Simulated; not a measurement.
Run report: TiPH4ClOF2, geometry relaxation

TiPH4ClOF2, computed with RKS PBE/def2-SVP.

The input holds or restrains some coordinates. It belongs to a series of runs on one base structure; here: pulled along the bonds that form and break, towards end A. Figures and captions count atoms from 1; the log counts them from 0 in places.

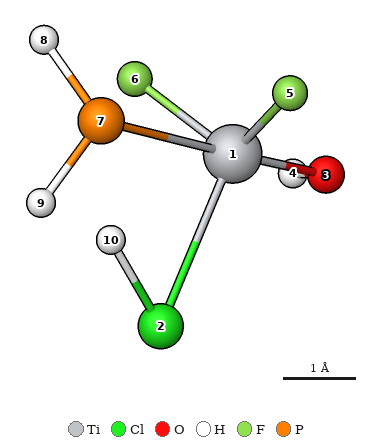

The structure as given in the input (ball-and-stick view, seen at a tilt; atoms are numbered from 1 in the order of the input). Sticks mark near contacts. Bond lengths as drawn: Cl–H 1.62 Å, Cl–Ti 2.72 Å, F–Ti 1.83 Å, H–O 1.01 Å, H–P 1.42 Å, O–Ti 1.92 Å and P–Ti 2.72 Å.

### Input file
```yaml
crystal:
  periodic: [false, false, false]
  atoms:
    - { symbol: Ti, position_ang: [0.0, 0.0, 0.0] }
    - { symbol: Cl, position_ang: [0.0, 0.0, 2.72] }
    - { symbol: O, position_ang: [1.8106, 0.0, -0.6394] }
    - { symbol: H, position_ang: [2.1269, -0.9521, -0.756] }
    - { symbol: F, position_ang: [-0.8619, 1.4933, -0.6094] }
    - { symbol: F, position_ang: [-0.8619, -1.4933, -0.6094] }
    - { symbol: P, position_ang: [-2.5812, 0.0, 0.8577] }
    - { symbol: H, position_ang: [-3.3476, -0.8853, 0.0544] }
    - { symbol: H, position_ang: [-2.631, -0.4268, 2.2111] }
    - { symbol: H, position_ang: [-1.526, 0.0, 2.1738] }
basis:
  gaussian: { orbitals: def2-SVP }
hamiltonian:
  xc: pbe
relax:
  f_tol: 0.15
  max_steps: 25
  restrain:
    - { distance: [0, 6], at: 3.62, k: 30.0 }
    - { distance: [9, 1], at: 2.57, k: 30.0 }
    - { distance: [0, 1], at: 2.37, k: 30.0 }
    - { distance: [9, 6], at: 1.42, k: 30.0 }
```

Hardware: 4 threads of Intel Xeon (Granite Rapids), 16 GiB of memory available, shared host.

Run as:
```bash
dft run input.yaml --threads 4 --pin off --max-ram 5120MiB --backend cpu --events-out ev --progress --plain --runs-dir out
```

### The program's output
```
The last accepted step is kept in [file] (removed where the run ends without a failure and the disk answers)
Engine: dft, x86_64-unknown-linux-gnu
Functional definition: PBE
  parameter kappa = 0.804
  parameter beta = 0.06672455060314922
  exchange = pbe_x(kappa = kappa, mu = beta*pi^2/3)
  correlation = pbe_c(beta = beta)
1453 factors; their error is unknown
mean field evaluation 1: about -52424.1967 eV, gradient 8.2e1 eV
mean field evaluation 2: about -51858.9111 eV, gradient 4.5e2 eV
mean field evaluation 4: about -52304.2074 eV, gradient 2.4e2 eV
mean field evaluation 8: about -52424.8184 eV, gradient 8.3e1 eV
mean field evaluation 16: about -52437.1777 eV, gradient 1.0e-5 eV
mean field evaluation 32: about -52435.8676 eV, gradient 7.9e0 eV
mean field -52437.17767687 eV, -1927.0307364295 hartree, gradient 1.0e-5 eV, S^2 0.000000; 3 other end points of the search recorded, 0 dependent functions left out
the calculation of the forces begins
reference -52437.17777059 eV, -1927.0307398735 hartree; 42, 42 occupied and 87, 87 virtual orbitals, 1453 factors
relax step   1: F+E_penalty+E_count = -52437.17767687 eV  Δ(F+E_penalty+E_count) = +0.000e0 eV  max|allowed force component| = 3.014e0 eV/Å  E_restraint = 28.57121286 eV  max|allowed force component, restraints' pulls added| = 2.999e1 eV/Å  Δτ_max = 0.0000 Å  (136 SCF iters, accepted)
  distance Ti 0 - P 6 = 2.7200 Å
  distance H 9 - Cl 1 = 1.6208 Å
  distance Ti 0 - Cl 1 = 2.7200 Å
  distance H 9 - P 6 = 1.6869 Å
these checks for a lower state are left out or cut short: starts, cluster_reference, orbital_swaps, neighbouring_geometries, increment
1453 factors; their error is unknown
mean field -52437.20236109 eV, -1927.0316435575 hartree, gradient 2.2e-5 eV, S^2 0.000000; 0 other end points of the search recorded, 0 dependent functions left out
[... from here on the field's lines of each further geometry are left out, up to the last ...]
relax step   2: F+E_penalty+E_count = -52437.20236109 eV  Δ(F+E_penalty+E_count) = -2.468e-2 eV  max|allowed force component| = 3.989e0 eV/Å  E_restraint = 12.78739272 eV  max|allowed force component, restraints' pulls added| = 1.908e1 eV/Å  Δτ_max = 0.1940 Å  (56 SCF iters, accepted)
relax step   3: F+E_penalty+E_count = -52437.80260836 eV  Δ(F+E_penalty+E_count) = -6.002e-1 eV  max|allowed force component| = 5.197e0 eV/Å  E_restraint = 3.50596899 eV  max|allowed force component, restraints' pulls added| = 1.016e1 eV/Å  Δτ_max = 0.1947 Å  (47 SCF iters, accepted)
relax step   4: F+E_penalty+E_count = -52438.96106928 eV  Δ(F+E_penalty+E_count) = -1.158e0 eV  max|allowed force component| = 4.366e0 eV/Å  E_restraint = 0.47522271 eV  max|allowed force component, restraints' pulls added| = 3.974e0 eV/Å  Δτ_max = 0.1949 Å  (41 SCF iters, accepted)
relax step   5: F+E_penalty+E_count = -52440.42598786 eV  Δ(F+E_penalty+E_count) = -1.465e0 eV  max|allowed force component| = 1.677e0 eV/Å  E_restraint = 0.08155673 eV  max|allowed force component, restraints' pulls added| = 2.574e0 eV/Å  Δτ_max = 0.1995 Å  (38 SCF iters, accepted)
relax step   6: F+E_penalty+E_count = -52441.00647543 eV  Δ(F+E_penalty+E_count) = -5.805e-1 eV  max|allowed force component| = 1.377e0 eV/Å  E_restraint = 0.06152626 eV  max|allowed force component, restraints' pulls added| = 2.406e0 eV/Å  Δτ_max = 0.1905 Å  (33 SCF iters, accepted)
relax step   7: F+E_penalty+E_count = -52441.26574254 eV  Δ(F+E_penalty+E_count) = -2.593e-1 eV  max|allowed force component| = 1.141e0 eV/Å  E_restraint = 0.02428507 eV  max|allowed force component, restraints' pulls added| = 8.376e-1 eV/Å  Δτ_max = 0.2000 Å  (39 SCF iters, accepted)
relax step   8: F+E_penalty+E_count = -52441.38516630 eV  Δ(F+E_penalty+E_count) = -1.194e-1 eV  max|allowed force component| = 1.169e0 eV/Å  E_restraint = 0.02350747 eV  max|allowed force component, restraints' pulls added| = 2.030e-1 eV/Å  Δτ_max = 0.2000 Å  (36 SCF iters, accepted)
relax step   9: F+E_penalty+E_count = -52441.40645550 eV  Δ(F+E_penalty+E_count) = -2.129e-2 eV  max|allowed force component| = 1.174e0 eV/Å  E_restraint = 0.02538297 eV  max|allowed force component, restraints' pulls added| = 1.077e-1 eV/Å  Δτ_max = 0.1177 Å  (33 SCF iters, accepted)
relax step  10: F+E_penalty+E_count = -52441.42643670 eV  Δ(F+E_penalty+E_count) = -1.998e-2 eV  max|allowed force component| = 1.182e0 eV/Å  E_restraint = 0.03693904 eV  max|allowed force component, restraints' pulls added| = 4.419e-1 eV/Å  Δτ_max = 0.1953 Å  (37 SCF iters, accepted)
relax step  11: F+E_penalty+E_count = -52441.42951037 eV  Δ(F+E_penalty+E_count) = -3.074e-3 eV  max|allowed force component| = 1.172e0 eV/Å  E_restraint = 0.02846086 eV  max|allowed force component, restraints' pulls added| = 2.118e-1 eV/Å  Δτ_max = 0.0363 Å  (32 SCF iters, accepted)
relax step  12: F+E_penalty+E_count = -52441.43355334 eV  Δ(F+E_penalty+E_count) = -4.043e-3 eV  max|allowed force component| = 1.198e0 eV/Å  E_restraint = 0.02762865 eV  max|allowed force component, restraints' pulls added| = 1.650e-1 eV/Å  Δτ_max = 0.1239 Å  (31 SCF iters, accepted)
the calculation of the forces begins
reference -52441.43501742 eV, -1927.1871908089 hartree; 42, 42 occupied and 87, 87 virtual orbitals, 1453 factors
relax step  13: F+E_penalty+E_count = -52441.43492148 eV  Δ(F+E_penalty+E_count) = -1.368e-3 eV  max|allowed force component| = 1.181e0 eV/Å  E_restraint = 0.02764692 eV  max|allowed force component, restraints' pulls added| = 1.166e-1 eV/Å  Δτ_max = 0.0464 Å  (32 SCF iters, accepted)
```

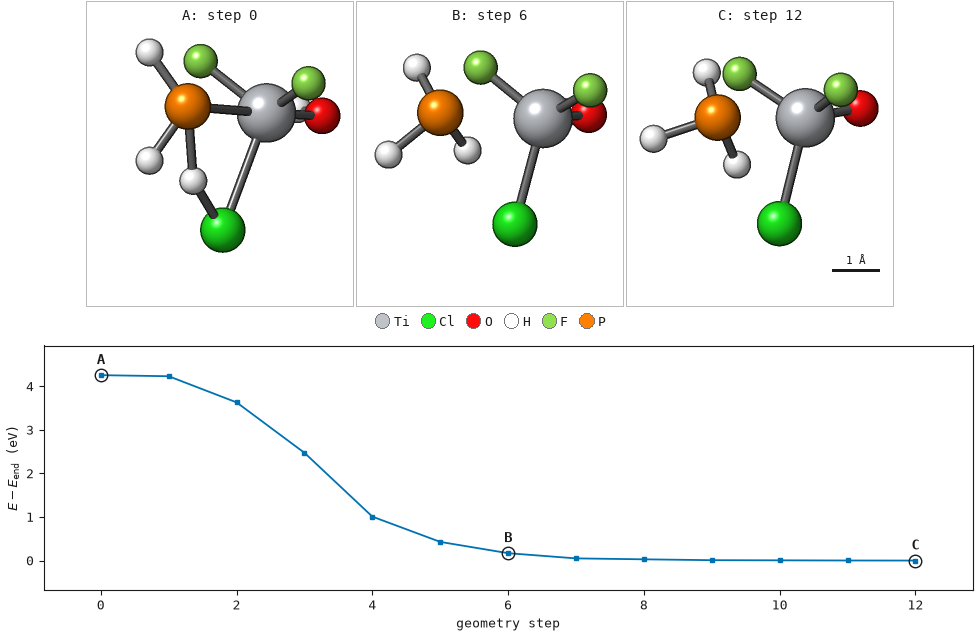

Frames of the restrained relaxation (ball-and-stick view, seen at a tilt) above the curves, on which the letters mark them (the first geometry is step 0 here and step 1 in the log).

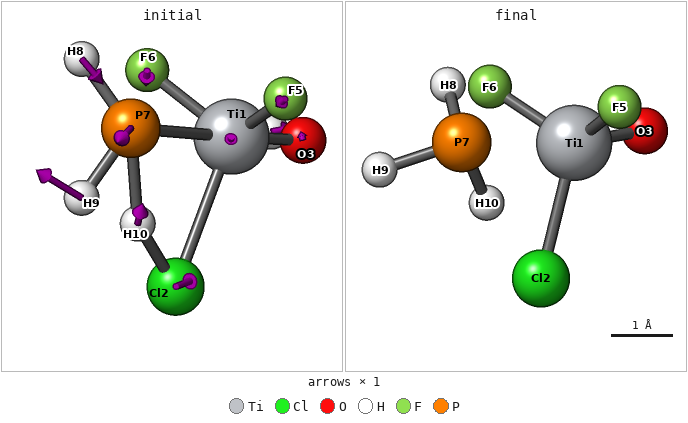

Before (left) and after (right) the restrained relaxation, at one scale (ball-and-stick view, seen at a tilt). The pink arrows give the displacements, at true length. The energy falls by 4.257 eV in 12 geometry steps. Largest force component: 3 eV/Å at the start, 1.2 eV/Å at the end. H9 moves most after the best rigid fit: 1.11 Å. By element the largest moves are H 1.11 Å, P 0.81 Å, Cl 0.74 Å, F 0.41 Å, Ti 0.25 Å, O 0.16 Å. Among the contacts that change: Cl2–H10 1.621 → 2.575 Å, Ti1–P7 2.720 → 3.625 Å, Ti1–Cl2 2.720 → 2.329 Å, P7–H10 1.687 → 1.431 Å. Bonds break: Ti1–P7 (2.72 → 3.63 Å). Among the angles that change: H8–P7–H10 141.2° → 92.4°, H9–P7–H10 43.8° → 91.6°, Ti1–O3–H4 109.5° → 134.8°. (Atoms are counted from 1 in the order of the input.)

```
  distance Ti 0 - P 6 = 3.6252 Å
  distance H 9 - Cl 1 = 2.5751 Å
  distance Ti 0 - Cl 1 = 2.3291 Å
  distance H 9 - P 6 = 1.4307 Å
1453 factors; their error is unknown
mean field -52441.43492148 eV, -1927.1871872833 hartree, gradient 9.8e-6 eV, S^2 0.000000; 1 other end points of the search recorded, 0 dependent functions left out
the calculation of the forces begins
reference -52441.43501742 eV, -1927.1871908089 hartree; 42, 42 occupied and 87, 87 virtual orbitals, 1453 factors
Total energy: -52441.43501742 eV, -1927.1871908089 hartree
Atom 0 at     0.195955    -0.135973     0.056478 Å, force     0.489851    -0.015194     1.111276 eV/Å
Atom 1 at     0.625637    -0.075368     2.344783 Å, force    -0.080484    -0.049154    -1.180995 eV/Å
Atom 2 at     1.745132    -0.059009    -0.784456 Å, force    -0.074326     0.027946     0.040367 eV/Å
Atom 3 at     2.444491    -0.704428    -0.995633 Å, force    -0.007356    -0.007435     0.004472 eV/Å
Atom 4 at    -0.747783     1.225025    -0.501029 Å, force    -0.004806     0.004480    -0.008269 eV/Å
Atom 5 at    -0.526796    -1.667355    -0.378024 Å, force    -0.020000     0.001449     0.003172 eV/Å
Atom 6 at    -3.185475     0.303727     1.287332 Å, force    -0.420613     0.027426    -0.095944 eV/Å
Atom 7 at    -2.841634    -0.688855     0.300691 Å, force    -0.016829     0.004375     0.000350 eV/Å
Atom 8 at    -3.692953    -0.705253     2.183932 Å, force    -0.002500    -0.007769     0.005996 eV/Å
Atom 9 at    -1.888675     0.243289     1.888725 Å, force     0.137063     0.013876     0.119574 eV/Å
Dipole moment:     0.464407    -0.359701    -0.294724 e Å
```

### Trajectory as extended XYZ (Å, eV, eV/Å), 10 of the 13 frames kept, from step=1 to step=13
```
10
Properties=species:S:1:pos:R:3:forces:R:3 step=1 energy=-52437.17768
Ti    0.0000    0.0000    0.0000   -2.0418   0.6610  -0.5757
Cl    0.0000    0.0000    2.7200   -0.1224   0.2382  -0.9377
O     1.8106    0.0000   -0.6394   -1.6661  -1.6383   0.8000
H     2.1269   -0.9521   -0.7560   -0.0794   1.2575   0.0665
F    -0.8619    1.4933   -0.6094    1.9312  -1.3772   0.0922
F    -0.8619   -1.4933   -0.6094    1.9161   0.9041  -0.2652
P    -2.5812    0.0000    0.8577   -0.8549   3.0143  -0.7515
H    -3.3476   -0.8853    0.0544    0.2078  -1.2515   0.5205
H    -2.6310   -0.4268    2.2111   -1.1218  -1.0033   1.0014
H    -1.5260    0.0000    2.1738    1.8312  -0.8049   0.0495
10
Properties=species:S:1:pos:R:3:forces:R:3 step=2 energy=-52437.20236
Ti    0.1245    0.0042    0.0243   -3.7535   0.6006   0.0710
Cl    0.1626    0.0028    2.6703    0.3633   0.0732  -1.4766
O     1.8194   -0.0089   -0.6396   -0.8845  -0.9757   0.4361
H     2.1292   -0.9471   -0.7566    0.2075   0.6233  -0.0878
F    -0.8316    1.4679   -0.6028    2.1628  -1.7811   0.4912
F    -0.8302   -1.4697   -0.6055    2.1419   1.5628   0.4651
P    -2.7553    0.0424    0.9321   -1.1207   3.9889  -1.0714
H    -3.3504   -0.9036    0.0592    0.6907  -1.6310   0.4753
H    -2.6501   -0.4441    2.2356   -1.7361  -1.5116   2.0188
H    -1.6903   -0.0079    2.0856    1.9286  -0.9494  -1.3217
10
Properties=species:S:1:pos:R:3:forces:R:3 step=4 energy=-52438.96107
Ti    0.2515    0.0108    0.1065   -4.3663   0.3936   0.1839
Cl    0.4643    0.0046    2.5045    0.1235  -0.0618  -1.6262
O     1.8261   -0.0280   -0.6397    0.5207  -0.3193  -0.1874
H     2.1505   -0.9436   -0.7684    0.4134   0.0105  -0.2101
F    -0.7430    1.4049   -0.5714    1.8047  -1.4391   0.8010
F    -0.7442   -1.4059   -0.5630    1.7903   1.4618   0.9406
P    -3.1031    0.1766    1.0453   -1.2522   0.9774  -0.1196
H    -3.2844   -0.9470    0.0948    0.9553   0.0042   0.9807
H    -2.7638   -0.5113    2.2990   -2.1286  -1.2570   0.8645
H    -1.9260   -0.0253    1.8952    2.1393   0.2298  -1.6274
10
Properties=species:S:1:pos:R:3:forces:R:3 step=5 energy=-52440.42599
Ti    0.1981    0.0181    0.1010   -0.8030   0.0533   0.6307
Cl    0.5473   -0.0085    2.4167   -0.1494  -0.0281  -1.1792
O     1.8192   -0.0397   -0.6226   -0.1639  -0.2816  -0.0133
H     2.1704   -0.9417   -0.7837    0.2157   0.1554  -0.0800
F    -0.6553    1.4124   -0.5550    0.5184  -0.2414   0.2314
F    -0.6593   -1.4028   -0.5198    0.5388   0.3483   0.3376
P    -3.2613    0.2405    1.1312    0.8426  -1.3093   0.6773
H    -3.1826   -0.9409    0.2017    0.1093   0.7286   0.8367
H    -2.9399   -0.5934    2.3361   -1.6772  -0.2463  -0.1542
H    -1.9087   -0.0080    1.6973    0.5688   0.8211  -1.2870
10
Properties=species:S:1:pos:R:3:forces:R:3 step=6 energy=-52441.00648
Ti    0.1890    0.0200    0.0977    0.0715  -0.0145   0.9513
Cl    0.5838   -0.0146    2.4022   -0.1930  -0.0042  -1.1504
O     1.8109   -0.0456   -0.6295   -0.1956  -0.2264  -0.0238
H     2.1839   -0.9382   -0.7901    0.1720   0.1480  -0.0558
F    -0.6265    1.4220   -0.5478    0.1687   0.1021   0.0599
F    -0.6353   -1.4056   -0.5021    0.1852  -0.0235   0.1326
P    -3.2571    0.2220    1.1774    0.8956  -1.3771   0.8701
H    -3.1658   -0.9350    0.2467    0.0018   0.5702   0.5775
H    -3.1120   -0.6641    2.3766   -1.0621   0.2267  -0.5816
H    -1.8429    0.0750    1.5715   -0.0442   0.5987  -0.7798
10
Properties=species:S:1:pos:R:3:forces:R:3 step=8 energy=-52441.38517
Ti    0.1893    0.0020    0.0444    0.5389  -0.0216   1.1253
Cl    0.6208   -0.0171    2.3376   -0.1511  -0.0165  -1.1694
O     1.7789   -0.0840   -0.7247    0.0558  -0.1331  -0.0129
H     2.3286   -0.8905   -0.8127   -0.0460   0.1600  -0.0158
F    -0.5481    1.4782   -0.5267   -0.0571  -0.0492   0.0027
F    -0.6207   -1.4571   -0.4829   -0.0665   0.0012   0.0299
P    -3.2266    0.1831    1.2532   -0.3967  -0.1539   0.0786
H    -3.0701   -0.9303    0.3488    0.0041   0.0589   0.0001
H    -3.4868   -0.7113    2.3617   -0.0676   0.0761  -0.0904
H    -1.8375    0.1626    1.6040    0.1862   0.0781   0.0519
10
Properties=species:S:1:pos:R:3:forces:R:3 step=9 energy=-52441.40646
Ti    0.1944   -0.0431    0.0519    0.4323  -0.0399   1.1647
Cl    0.6253   -0.0533    2.3427   -0.1150  -0.0176  -1.1738
O     1.7703   -0.0624   -0.7476   -0.0123  -0.0232   0.0012
H     2.3616   -0.8315   -0.8609    0.0282   0.0412  -0.0267
F    -0.6278    1.3983   -0.4933   -0.0214  -0.0371  -0.0301
F    -0.5852   -1.5306   -0.4414   -0.0308   0.0259   0.0157
P    -3.2153    0.2222    1.2527   -0.3964  -0.0912   0.0130
H    -3.0226   -0.8662    0.3254   -0.0069   0.0451   0.0048
H    -3.5332   -0.6946    2.3242   -0.0426   0.0370  -0.0641
H    -1.8396    0.1971    1.6491    0.1649   0.0598   0.0954
10
Properties=species:S:1:pos:R:3:forces:R:3 step=10 energy=-52441.42644
Ti    0.1970   -0.1224    0.0497    0.3646   0.0235   1.0189
Cl    0.6418   -0.1181    2.3341   -0.1019  -0.0001  -1.1818
O     1.7574   -0.0270   -0.7846    0.2192  -0.4419  -0.0168
H     2.4395   -0.7265   -0.9361   -0.4065   0.4351   0.0850
F    -0.7573    1.2525   -0.4832    0.1527  -0.1951   0.0372
F    -0.5228   -1.6604   -0.3854    0.0559   0.1452   0.0052
P    -3.1956    0.2909    1.2727   -0.4328  -0.1580   0.0540
H    -2.9173   -0.7344    0.2904    0.0074   0.0728   0.1085
H    -3.6567   -0.6890    2.2477    0.1297   0.1645  -0.1960
H    -1.8583    0.2700    1.7976    0.0117  -0.0460   0.0858
10
Properties=species:S:1:pos:R:3:forces:R:3 step=12 energy=-52441.43355
Ti    0.2079   -0.1195    0.0511    0.2226   0.0116   1.1984
Cl    0.6355   -0.0618    2.3401   -0.0822  -0.0480  -1.1767
O     1.7555   -0.0420   -0.7809    0.1160  -0.0232  -0.0638
H     2.4125   -0.7347   -0.9811    0.0288   0.0144  -0.0138
F    -0.7303    1.2426   -0.5151    0.0011  -0.0170   0.0231
F    -0.5198   -1.6478   -0.3906    0.0109   0.0162   0.0122
P    -3.1769    0.2948    1.2833   -0.4544   0.0520  -0.0689
H    -2.8582   -0.7160    0.3072    0.0149   0.0007   0.0069
H    -3.7109   -0.6907    2.1908   -0.0108  -0.0085  -0.0040
H    -1.8875    0.2109    1.8980    0.1530   0.0018   0.0866
10
Properties=species:S:1:pos:R:3:forces:R:3 step=13 energy=-52441.43492
Ti    0.1960   -0.1360    0.0565    0.4899  -0.0152   1.1113
Cl    0.6256   -0.0754    2.3448   -0.0805  -0.0492  -1.1810
O     1.7451   -0.0590   -0.7845   -0.0743   0.0279   0.0404
H     2.4445   -0.7044   -0.9956   -0.0074  -0.0074   0.0045
F    -0.7478    1.2250   -0.5010   -0.0048   0.0045  -0.0083
F    -0.5268   -1.6674   -0.3780   -0.0200   0.0014   0.0032
P    -3.1855    0.3037    1.2873   -0.4206   0.0274  -0.0959
H    -2.8416   -0.6889    0.3007   -0.0168   0.0044   0.0003
H    -3.6930   -0.7053    2.1839   -0.0025  -0.0078   0.0060
H    -1.8887    0.2433    1.8887    0.1371   0.0139   0.1196
```

### Results in brief

```tsv
quantity	value
outcome	converged under the restraints of the input
total energy	−52441.4350 eV
mean-field energy	−52441.4350 eV
largest force (length of the vector) at the end, held atoms and coordinates included	1.215 eV/Å
wall time	19 s (CPU time 66 s)
peak memory	0.22 GiB
```
